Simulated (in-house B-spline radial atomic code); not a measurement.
System: the neptunium ion Np⁸²⁺, configuration [He] 2s2 2p5 3s1 3d1 (open shells shared over both j by 2j + 1). Method: Dirac-Hartree-Fock, average of configuration, Fermi nucleus, basis-set limit; computed with an in-house B-spline radial code.

```
Z = 93
electrons = 11.0
configuration = [He] 2s2 2p5 3s1 3d1
hamiltonian = dirac
method = hf
spin_polarised = False
nucleus = fermi
rms_radius = 5.743554869145866
mass_number = 237
atomic_mass = 237.04817164
speed_of_light = 137.035999084
```

Wanted: the radial probability densities P² (large components) of 2p1/2 and 3d5/2.

2p1/2: outer maximum at 0.0336 bohr, ⟨r⟩ = 0.0442 bohr, 0 nodes, eigenvalue −30.10 keV; 3d5/2: outer maximum at 0.103 bohr, ⟨r⟩ = 0.121 bohr, 0 nodes, eigenvalue −10.71 keV.

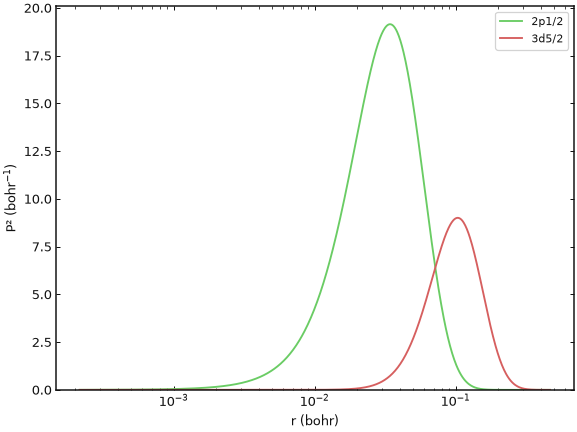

Time and hardware: the calculation behind this took 0.64 s of wall time on one thread (processor not recorded).
